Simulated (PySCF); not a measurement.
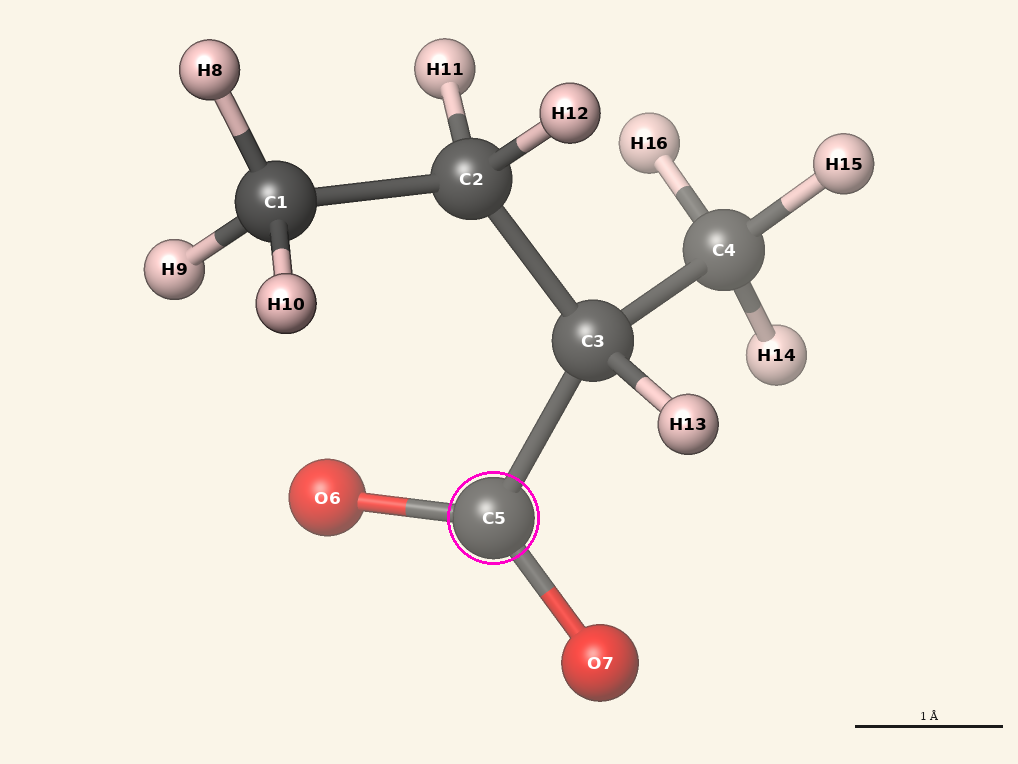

Orthographic view. Depth is shown by fading: the farther an atom, the more it takes the colour of the background. State: charge −1, singlet. Geometry: a frame of a GFN2-xTB molecular-dynamics simulation, not a minimum.

> Which atoms are bonded to the circled atom?

The circled atom is C5; it is bonded to C3, O6, O7.

> Which atom is nearest the viewer?

H10, 2.0 Å in front of the mean position.

> Of C3 and H13, which is nearer the viewer?

H13; the bond to C3 points away from the viewer, so it looks shorter than its 1.17 Å.

> What is the shortest path along bonds from the circled atom to H9?

C5–C3–C2–C1–H9, 4 bonds; through space the two are 3.02 Å apart.

The PBE0/pcSseg-1 NMR shielding run behind this (16 atoms in its input) took 52 s on one thread (processor not recorded).
